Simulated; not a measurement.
**Molecular dynamics of C2H7AlO (part 1 of 3)**

- system: C2H7AlO
- method: UKS B3LYP/cc-pVDZ

It belongs to a series of runs on one base structure; here: dynamics from the highest image of the converged band. Figures and captions count atoms from 1; the log counts them from 0 in places.

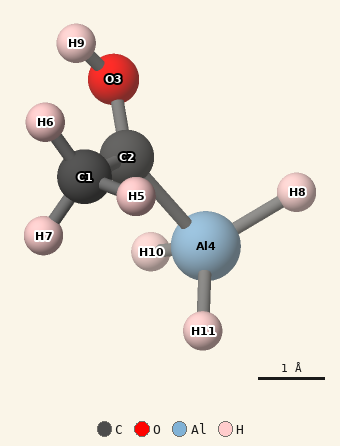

The structure as given in the input (ball-and-stick view, seen at an oblique angle; atoms are numbered from 1 in the order of the input). Sticks mark near contacts. Bond lengths as drawn: Al–C 2.12 Å, Al–H 1.61 Å, C–C 1.48 Å, C–H 1.10 to 1.11 Å, C–O 1.30 Å and H–O 0.98 Å.

Input:
```yaml
crystal:
  periodic: [false, false, false]
  atoms:
    - { symbol: C, position_ang: [-1.00954, 0.979149, 0.264892] }
    - { symbol: C, position_ang: [0.133521, 0.047386, 0.428001] }
    - { symbol: O, position_ang: [0.684539, 0.014541, 1.601558] }
    - { symbol: Al, position_ang: [0.902519, -1.205238, -1.101777] }
    - { symbol: H, position_ang: [-1.882006, 0.394244, -0.075895] }
    - { symbol: H, position_ang: [-1.265665, 1.558626, 1.172868] }
    - { symbol: H, position_ang: [-0.781784, 1.659541, -0.57431] }
    - { symbol: H, position_ang: [0.674948, -2.649892, -0.424706] }
    - { symbol: H, position_ang: [0.2545, 0.631145, 2.23689] }
    - { symbol: H, position_ang: [2.419512, -0.66707, -1.175864] }
    - { symbol: H, position_ang: [-0.065245, -0.819333, -2.330958] }
magnetization:
  spin_polarized: true
basis:
  gaussian: { orbitals: cc-pVDZ }
hamiltonian:
  xc: b3lyp
md:
  timestep: 0.5
  n_steps: 200
  ensemble: nve
  temperature: 100.0
  initial_velocities: maxwell_boltzmann
  seed: 5465
```

Launched with:
```bash
dft run input.yaml --threads 2 --pin off --max-ram 3072MiB --backend cpu --events-out ev --progress --plain --runs-dir out
```

Output:
```
Engine: dft, aarch64-unknown-linux-gnu
Functional definition: B3LYP
  parameter a0 = 0.2
  parameter ax = 0.72
  parameter ac = 0.81
  exchange = (1 - a0 - ax)*slater_x + ax*b88_x + a0*exact_x
  correlation = (1 - ac)*vwn_rpa_c + ac*lyp_c
1024 factors; integrals over basis functions are off by at most 3.6e-4 eV
mean field evaluation 1: about -10826.4123 eV, gradient 3.0e1 eV
mean field evaluation 2: about -10826.1515 eV, gradient 3.3e1 eV
mean field evaluation 4: about -10830.7935 eV, gradient 2.1e0 eV
mean field evaluation 8: about -10830.8383 eV, gradient 8.7e-2 eV
mean field evaluation 16: about -10830.8383 eV, gradient 2.8e-5 eV
mean field -10830.83831039 eV, -398.0259665009 hartree, gradient 2.8e-5 eV, S^2 0.000000; 0 other end points of the search recorded, 0 dependent functions left out
the calculation of the forces begins
reference -10830.83859586 eV, -398.0259769917 hartree; 20, 20 occupied and 75, 75 virtual orbitals, 1024 factors
md step     0: t =     0.00 fs  T =   100.0 K  F+E_penalty+E_count = -10830.83831039 eV  E_kin = 0.116334 eV  conserved = -10830.72197639 eV  (30 SCF iters)
these checks for a lower state are left out or cut short: starts, cluster_reference, orbital_swaps, neighbouring_geometries, increment
1024 factors; integrals over basis functions are off by at most 3.6e-4 eV
mean field -10830.83640337 eV, -398.0258964194 hartree, gradient 1.0e-5 eV, S^2 0.000000; 0 other end points of the search recorded, 0 dependent functions left out
the calculation of the forces begins
reference -10830.83668834 eV, -398.0259068917 hartree; 20, 20 occupied and 75, 75 virtual orbitals, 1024 factors
md step     1: t =     0.50 fs  T =    98.4 K  F+E_penalty+E_count = -10830.83640337 eV  E_kin = 0.114454 eV  conserved = -10830.72194888 eV  (28 SCF iters)
[... from here on the SCF iterations and repeated set-up lines of each step are left out, up to the last step ...]
md step     2: t =     1.00 fs  T =    94.0 K  F+E_penalty+E_count = -10830.83123531 eV  E_kin = 0.109360 eV  conserved = -10830.72187494 eV  (29 SCF iters)
md step     3: t =     1.50 fs  T =    87.8 K  F+E_penalty+E_count = -10830.82396273 eV  E_kin = 0.102183 eV  conserved = -10830.72178006 eV  (28 SCF iters)
md step     4: t =     2.00 fs  T =    81.1 K  F+E_penalty+E_count = -10830.81606501 eV  E_kin = 0.094367 eV  conserved = -10830.72169834 eV  (28 SCF iters)
md step     5: t =     2.50 fs  T =    74.9 K  F+E_penalty+E_count = -10830.80881828 eV  E_kin = 0.087162 eV  conserved = -10830.72165628 eV  (27 SCF iters)
md step     6: t =     3.00 fs  T =    69.8 K  F+E_penalty+E_count = -10830.80288649 eV  E_kin = 0.081226 eV  conserved = -10830.72166028 eV  (27 SCF iters)
md step     7: t =     3.50 fs  T =    65.8 K  F+E_penalty+E_count = -10830.79822287 eV  E_kin = 0.076528 eV  conserved = -10830.72169447 eV  (26 SCF iters)
md step     8: t =     4.00 fs  T =    62.4 K  F+E_penalty+E_count = -10830.79430411 eV  E_kin = 0.072571 eV  conserved = -10830.72173301 eV  (27 SCF iters)
md step     9: t =     4.50 fs  T =    59.1 K  F+E_penalty+E_count = -10830.79052994 eV  E_kin = 0.068776 eV  conserved = -10830.72175365 eV  (28 SCF iters)
md step    10: t =     5.00 fs  T =    55.7 K  F+E_penalty+E_count = -10830.78657096 eV  E_kin = 0.064824 eV  conserved = -10830.72174681 eV  (27 SCF iters)
md step    11: t =     5.50 fs  T =    52.3 K  F+E_penalty+E_count = -10830.78252161 eV  E_kin = 0.060805 eV  conserved = -10830.72171700 eV  (27 SCF iters)
md step    12: t =     6.00 fs  T =    49.1 K  F+E_penalty+E_count = -10830.77883962 eV  E_kin = 0.057162 eV  conserved = -10830.72167731 eV  (27 SCF iters)
md step    13: t =     6.50 fs  T =    46.8 K  F+E_penalty+E_count = -10830.77614371 eV  E_kin = 0.054500 eV  conserved = -10830.72164389 eV  (27 SCF iters)
md step    14: t =     7.00 fs  T =    45.8 K  F+E_penalty+E_count = -10830.77495956 eV  E_kin = 0.053329 eV  conserved = -10830.72163048 eV  (27 SCF iters)
md step    15: t =     7.50 fs  T =    46.3 K  F+E_penalty+E_count = -10830.77549553 eV  E_kin = 0.053849 eV  conserved = -10830.72164605 eV  (27 SCF iters)
md step    16: t =     8.00 fs  T =    48.0 K  F+E_penalty+E_count = -10830.77750432 eV  E_kin = 0.055813 eV  conserved = -10830.72169092 eV  (27 SCF iters)
md step    17: t =     8.50 fs  T =    50.3 K  F+E_penalty+E_count = -10830.78028112 eV  E_kin = 0.058526 eV  conserved = -10830.72175554 eV  (28 SCF iters)
md step    18: t =     9.00 fs  T =    52.4 K  F+E_penalty+E_count = -10830.78282146 eV  E_kin = 0.061001 eV  conserved = -10830.72182081 eV  (28 SCF iters)
md step    19: t =     9.50 fs  T =    53.5 K  F+E_penalty+E_count = -10830.78412102 eV  E_kin = 0.062257 eV  conserved = -10830.72186407 eV  (27 SCF iters)
md step    20: t =    10.00 fs  T =    53.0 K  F+E_penalty+E_count = -10830.78352794 eV  E_kin = 0.061660 eV  conserved = -10830.72186765 eV  (28 SCF iters)
md step    21: t =    10.50 fs  T =    50.9 K  F+E_penalty+E_count = -10830.78100541 eV  E_kin = 0.059176 eV  conserved = -10830.72182977 eV  (31 SCF iters)
md step    22: t =    11.00 fs  T =    47.6 K  F+E_penalty+E_count = -10830.77715592 eV  E_kin = 0.055389 eV  conserved = -10830.72176666 eV  (28 SCF iters)
md step    23: t =    11.50 fs  T =    44.1 K  F+E_penalty+E_count = -10830.77296529 eV  E_kin = 0.051259 eV  conserved = -10830.72170613 eV  (27 SCF iters)
md step    24: t =    12.00 fs  T =    41.0 K  F+E_penalty+E_count = -10830.76937773 eV  E_kin = 0.047706 eV  conserved = -10830.72167189 eV  (28 SCF iters)
md step    25: t =    12.50 fs  T =    38.9 K  F+E_penalty+E_count = -10830.76693476 eV  E_kin = 0.045264 eV  conserved = -10830.72167049 eV  (28 SCF iters)
md step    26: t =    13.00 fs  T =    37.8 K  F+E_penalty+E_count = -10830.76567380 eV  E_kin = 0.043985 eV  conserved = -10830.72168923 eV  (28 SCF iters)
md step    27: t =    13.50 fs  T =    37.5 K  F+E_penalty+E_count = -10830.76531126 eV  E_kin = 0.043603 eV  conserved = -10830.72170817 eV  (28 SCF iters)
md step    28: t =    14.00 fs  T =    37.7 K  F+E_penalty+E_count = -10830.76554840 eV  E_kin = 0.043836 eV  conserved = -10830.72171262 eV  (28 SCF iters)
md step    29: t =    14.50 fs  T =    38.3 K  F+E_penalty+E_count = -10830.76630027 eV  E_kin = 0.044600 eV  conserved = -10830.72170063 eV  (27 SCF iters)
md step    30: t =    15.00 fs  T =    39.6 K  F+E_penalty+E_count = -10830.76773393 eV  E_kin = 0.046053 eV  conserved = -10830.72168114 eV  (27 SCF iters)
md step    31: t =    15.50 fs  T =    41.7 K  F+E_penalty+E_count = -10830.77013779 eV  E_kin = 0.048471 eV  conserved = -10830.72166717 eV  (27 SCF iters)
md step    32: t =    16.00 fs  T =    44.7 K  F+E_penalty+E_count = -10830.77372125 eV  E_kin = 0.052052 eV  conserved = -10830.72166922 eV  (27 SCF iters)
md step    33: t =    16.50 fs  T =    48.8 K  F+E_penalty+E_count = -10830.77844727 eV  E_kin = 0.056756 eV  conserved = -10830.72169177 eV  (27 SCF iters)
md step    34: t =    17.00 fs  T =    53.5 K  F+E_penalty+E_count = -10830.78395867 eV  E_kin = 0.062226 eV  conserved = -10830.72173222 eV  (27 SCF iters)
md step    35: t =    17.50 fs  T =    58.3 K  F+E_penalty+E_count = -10830.78961541 eV  E_kin = 0.067834 eV  conserved = -10830.72178191 eV  (27 SCF iters)
md step    36: t =    18.00 fs  T =    62.6 K  F+E_penalty+E_count = -10830.79463041 eV  E_kin = 0.072802 eV  conserved = -10830.72182848 eV  (28 SCF iters)
md step    37: t =    18.50 fs  T =    65.7 K  F+E_penalty+E_count = -10830.79827166 eV  E_kin = 0.076414 eV  conserved = -10830.72185782 eV  (28 SCF iters)
md step    38: t =    19.00 fs  T =    67.2 K  F+E_penalty+E_count = -10830.80008687 eV  E_kin = 0.078229 eV  conserved = -10830.72185804 eV  (29 SCF iters)
md step    39: t =    19.50 fs  T =    67.3 K  F+E_penalty+E_count = -10830.80008207 eV  E_kin = 0.078256 eV  conserved = -10830.72182604 eV  (28 SCF iters)
md step    40: t =    20.00 fs  T =    66.2 K  F+E_penalty+E_count = -10830.79876458 eV  E_kin = 0.076993 eV  conserved = -10830.72177130 eV  (28 SCF iters)
md step    41: t =    20.50 fs  T =    64.7 K  F+E_penalty+E_count = -10830.79698763 eV  E_kin = 0.075272 eV  conserved = -10830.72171558 eV  (26 SCF iters)
md step    42: t =    21.00 fs  T =    63.5 K  F+E_penalty+E_count = -10830.79561283 eV  E_kin = 0.073929 eV  conserved = -10830.72168333 eV  (28 SCF iters)
md step    43: t =    21.50 fs  T =    63.1 K  F+E_penalty+E_count = -10830.79513434 eV  E_kin = 0.073445 eV  conserved = -10830.72168885 eV  (28 SCF iters)
md step    44: t =    22.00 fs  T =    63.4 K  F+E_penalty+E_count = -10830.79546757 eV  E_kin = 0.073742 eV  conserved = -10830.72172577 eV  (30 SCF iters)
md step    45: t =    22.50 fs  T =    63.8 K  F+E_penalty+E_count = -10830.79604204 eV  E_kin = 0.074270 eV  conserved = -10830.72177190 eV  (27 SCF iters)
md step    46: t =    23.00 fs  T =    63.9 K  F+E_penalty+E_count = -10830.79614324 eV  E_kin = 0.074342 eV  conserved = -10830.72180134 eV  (27 SCF iters)
md step    47: t =    23.50 fs  T =    63.2 K  F+E_penalty+E_count = -10830.79530694 eV  E_kin = 0.073508 eV  conserved = -10830.72179932 eV  (27 SCF iters)
md step    48: t =    24.00 fs  T =    61.7 K  F+E_penalty+E_count = -10830.79355114 eV  E_kin = 0.071783 eV  conserved = -10830.72176775 eV  (27 SCF iters)
md step    49: t =    24.50 fs  T =    59.9 K  F+E_penalty+E_count = -10830.79135450 eV  E_kin = 0.069633 eV  conserved = -10830.72172161 eV  (27 SCF iters)
md step    50: t =    25.00 fs  T =    58.2 K  F+E_penalty+E_count = -10830.78942914 eV  E_kin = 0.067748 eV  conserved = -10830.72168097 eV  (27 SCF iters)
md step    51: t =    25.50 fs  T =    57.4 K  F+E_penalty+E_count = -10830.78841014 eV  E_kin = 0.066748 eV  conserved = -10830.72166240 eV  (28 SCF iters)
md step    52: t =    26.00 fs  T =    57.5 K  F+E_penalty+E_count = -10830.78858771 eV  E_kin = 0.066913 eV  conserved = -10830.72167518 eV  (27 SCF iters)
md step    53: t =    26.50 fs  T =    58.5 K  F+E_penalty+E_count = -10830.78976039 eV  E_kin = 0.068042 eV  conserved = -10830.72171879 eV  (27 SCF iters)
md step    54: t =    27.00 fs  T =    59.7 K  F+E_penalty+E_count = -10830.79124639 eV  E_kin = 0.069464 eV  conserved = -10830.72178208 eV  (28 SCF iters)
md step    55: t =    27.50 fs  T =    60.4 K  F+E_penalty+E_count = -10830.79205528 eV  E_kin = 0.070208 eV  conserved = -10830.72184687 eV  (28 SCF iters)
md step    56: t =    28.00 fs  T =    59.6 K  F+E_penalty+E_count = -10830.79118207 eV  E_kin = 0.069291 eV  conserved = -10830.72189085 eV  (28 SCF iters)
md step    57: t =    28.50 fs  T =    56.8 K  F+E_penalty+E_count = -10830.78795925 eV  E_kin = 0.066065 eV  conserved = -10830.72189445 eV  (28 SCF iters)
md step    58: t =    29.00 fs  T =    52.0 K  F+E_penalty+E_count = -10830.78235773 eV  E_kin = 0.060508 eV  conserved = -10830.72184958 eV  (28 SCF iters)
md step    59: t =    29.50 fs  T =    45.8 K  F+E_penalty+E_count = -10830.77510440 eV  E_kin = 0.053338 eV  conserved = -10830.72176626 eV  (28 SCF iters)
md step    60: t =    30.00 fs  T =    39.4 K  F+E_penalty+E_count = -10830.76751702 eV  E_kin = 0.045845 eV  conserved = -10830.72167233 eV  (27 SCF iters)
md step    61: t =    30.50 fs  T =    33.9 K  F+E_penalty+E_count = -10830.76106720 eV  E_kin = 0.039464 eV  conserved = -10830.72160306 eV  (28 SCF iters)
md step    62: t =    31.00 fs  T =    30.3 K  F+E_penalty+E_count = -10830.75683808 eV  E_kin = 0.035255 eV  conserved = -10830.72158357 eV  (26 SCF iters)
md step    63: t =    31.50 fs  T =    28.8 K  F+E_penalty+E_count = -10830.75514081 eV  E_kin = 0.033526 eV  conserved = -10830.72161530 eV  (27 SCF iters)
md step    64: t =    32.00 fs  T =    29.1 K  F+E_penalty+E_count = -10830.75549096 eV  E_kin = 0.033815 eV  conserved = -10830.72167618 eV  (27 SCF iters)
md step    65: t =    32.50 fs  T =    30.3 K  F+E_penalty+E_count = -10830.75694168 eV  E_kin = 0.035207 eV  conserved = -10830.72173493 eV  (27 SCF iters)
md step    66: t =    33.00 fs  T =    31.6 K  F+E_penalty+E_count = -10830.75856792 eV  E_kin = 0.036801 eV  conserved = -10830.72176718 eV  (30 SCF iters)
md step    67: t =    33.50 fs  T =    32.7 K  F+E_penalty+E_count = -10830.75984832 eV  E_kin = 0.038083 eV  conserved = -10830.72176503 eV  (28 SCF iters)
md step    68: t =    34.00 fs  T =    33.6 K  F+E_penalty+E_count = -10830.76079301 eV  E_kin = 0.039056 eV  conserved = -10830.72173725 eV  (28 SCF iters)
md step    69: t =    34.50 fs  T =    34.5 K  F+E_penalty+E_count = -10830.76181729 eV  E_kin = 0.040116 eV  conserved = -10830.72170157 eV  (27 SCF iters)
md step    70: t =    35.00 fs  T =    35.9 K  F+E_penalty+E_count = -10830.76346833 eV  E_kin = 0.041792 eV  conserved = -10830.72167654 eV  (27 SCF iters)
md step    71: t =    35.50 fs  T =    38.2 K  F+E_penalty+E_count = -10830.76613171 eV  E_kin = 0.044456 eV  conserved = -10830.72167554 eV  (26 SCF iters)
md step    72: t =    36.00 fs  T =    41.4 K  F+E_penalty+E_count = -10830.76981720 eV  E_kin = 0.048114 eV  conserved = -10830.72170332 eV  (26 SCF iters)
md step    73: t =    36.50 fs  T =    45.0 K  F+E_penalty+E_count = -10830.77408245 eV  E_kin = 0.052328 eV  conserved = -10830.72175471 eV  (28 SCF iters)
md step    74: t =    37.00 fs  T =    48.4 K  F+E_penalty+E_count = -10830.77811733 eV  E_kin = 0.056302 eV  conserved = -10830.72181538 eV  (28 SCF iters)
md step    75: t =    37.50 fs  T =    50.8 K  F+E_penalty+E_count = -10830.78097637 eV  E_kin = 0.059112 eV  conserved = -10830.72186413 eV  (28 SCF iters)
md step    76: t =    38.00 fs  T =    51.6 K  F+E_penalty+E_count = -10830.78190932 eV  E_kin = 0.060029 eV  conserved = -10830.72188035 eV  (29 SCF iters)
md step    77: t =    38.50 fs  T =    50.6 K  F+E_penalty+E_count = -10830.78068195 eV  E_kin = 0.058830 eV  conserved = -10830.72185228 eV  (28 SCF iters)
md step    78: t =    39.00 fs  T =    48.1 K  F+E_penalty+E_count = -10830.77775032 eV  E_kin = 0.055965 eV  conserved = -10830.72178545 eV  (28 SCF iters)
md step    79: t =    39.50 fs  T =    45.1 K  F+E_penalty+E_count = -10830.77416801 eV  E_kin = 0.052465 eV  conserved = -10830.72170302 eV  (28 SCF iters)
md step    80: t =    40.00 fs  T =    42.6 K  F+E_penalty+E_count = -10830.77122072 eV  E_kin = 0.049583 eV  conserved = -10830.72163729 eV  (27 SCF iters)
md step    81: t =    40.50 fs  T =    41.5 K  F+E_penalty+E_count = -10830.76993532 eV  E_kin = 0.048324 eV  conserved = -10830.72161176 eV  (28 SCF iters)
md step    82: t =    41.00 fs  T =    42.2 K  F+E_penalty+E_count = -10830.77071774 eV  E_kin = 0.049088 eV  conserved = -10830.72162924 eV  (27 SCF iters)
md step    83: t =    41.50 fs  T =    44.4 K  F+E_penalty+E_count = -10830.77330421 eV  E_kin = 0.051631 eV  conserved = -10830.72167300 eV  (27 SCF iters)
md step    84: t =    42.00 fs  T =    47.5 K  F+E_penalty+E_count = -10830.77701632 eV  E_kin = 0.055298 eV  conserved = -10830.72171820 eV  (27 SCF iters)
md step    85: t =    42.50 fs  T =    51.1 K  F+E_penalty+E_count = -10830.78113920 eV  E_kin = 0.059393 eV  conserved = -10830.72174655 eV  (27 SCF iters)
md step    86: t =    43.00 fs  T =    54.5 K  F+E_penalty+E_count = -10830.78520802 eV  E_kin = 0.063455 eV  conserved = -10830.72175344 eV  (27 SCF iters)
md step    87: t =    43.50 fs  T =    57.9 K  F+E_penalty+E_count = -10830.78909255 eV  E_kin = 0.067347 eV  conserved = -10830.72174510 eV  (27 SCF iters)
md step    88: t =    44.00 fs  T =    61.2 K  F+E_penalty+E_count = -10830.79290262 eV  E_kin = 0.071169 eV  conserved = -10830.72173387 eV  (30 SCF iters)
md step    89: t =    44.50 fs  T =    64.5 K  F+E_penalty+E_count = -10830.79680031 eV  E_kin = 0.075069 eV  conserved = -10830.72173142 eV  (27 SCF iters)
md step    90: t =    45.00 fs  T =    68.0 K  F+E_penalty+E_count = -10830.80081529 eV  E_kin = 0.079070 eV  conserved = -10830.72174511 eV  (27 SCF iters)
md step    91: t =    45.50 fs  T =    71.3 K  F+E_penalty+E_count = -10830.80472688 eV  E_kin = 0.082951 eV  conserved = -10830.72177637 eV  (27 SCF iters)
md step    92: t =    46.00 fs  T =    74.1 K  F+E_penalty+E_count = -10830.80804469 eV  E_kin = 0.086226 eV  conserved = -10830.72181888 eV  (28 SCF iters)
md step    93: t =    46.50 fs  T =    75.9 K  F+E_penalty+E_count = -10830.81010207 eV  E_kin = 0.088241 eV  conserved = -10830.72186109 eV  (27 SCF iters)
md step    94: t =    47.00 fs  T =    76.0 K  F+E_penalty+E_count = -10830.81024365 eV  E_kin = 0.088356 eV  conserved = -10830.72188789 eV  (27 SCF iters)
md step    95: t =    47.50 fs  T =    74.1 K  F+E_penalty+E_count = -10830.80806553 eV  E_kin = 0.086180 eV  conserved = -10830.72188535 eV  (27 SCF iters)
md step    96: t =    48.00 fs  T =    70.3 K  F+E_penalty+E_count = -10830.80362649 eV  E_kin = 0.081778 eV  conserved = -10830.72184832 eV  (28 SCF iters)
md step    97: t =    48.50 fs  T =    65.1 K  F+E_penalty+E_count = -10830.79752306 eV  E_kin = 0.075738 eV  conserved = -10830.72178484 eV  (27 SCF iters)
md step    98: t =    49.00 fs  T =    59.3 K  F+E_penalty+E_count = -10830.79075495 eV  E_kin = 0.069039 eV  conserved = -10830.72171614 eV  (27 SCF iters)
md step    99: t =    49.50 fs  T =    53.9 K  F+E_penalty+E_count = -10830.78439635 eV  E_kin = 0.062729 eV  conserved = -10830.72166706 eV  (27 SCF iters)
md step   100: t =    50.00 fs  T =    49.5 K  F+E_penalty+E_count = -10830.77921661 eV  E_kin = 0.057564 eV  conserved = -10830.72165261 eV  (27 SCF iters)
md step   101: t =    50.50 fs  T =    46.2 K  F+E_penalty+E_count = -10830.77545199 eV  E_kin = 0.053783 eV  conserved = -10830.72166947 eV  (27 SCF iters)
md step   102: t =    51.00 fs  T =    44.0 K  F+E_penalty+E_count = -10830.77285439 eV  E_kin = 0.051155 eV  conserved = -10830.72169906 eV  (28 SCF iters)
md step   103: t =    51.50 fs  T =    42.3 K  F+E_penalty+E_count = -10830.77097089 eV  E_kin = 0.049251 eV  conserved = -10830.72172002 eV  (27 SCF iters)
md step   104: t =    52.00 fs  T =    41.0 K  F+E_penalty+E_count = -10830.76946986 eV  E_kin = 0.047749 eV  conserved = -10830.72172052 eV  (27 SCF iters)
md step   105: t =    52.50 fs  T =    40.1 K  F+E_penalty+E_count = -10830.76832782 eV  E_kin = 0.046625 eV  conserved = -10830.72170269 eV  (27 SCF iters)
md step   106: t =    53.00 fs  T =    39.6 K  F+E_penalty+E_count = -10830.76780440 eV  E_kin = 0.046126 eV  conserved = -10830.72167871 eV  (27 SCF iters)
```

Cost: the B3LYP/cc-pVDZ dynamics run behind this (11 atoms in its input) needed 11 min of wall time on 2 threads of Arm Neoverse V1, with a peak memory of 0.25 GiB. The host was shared with other jobs. The program was a development build.
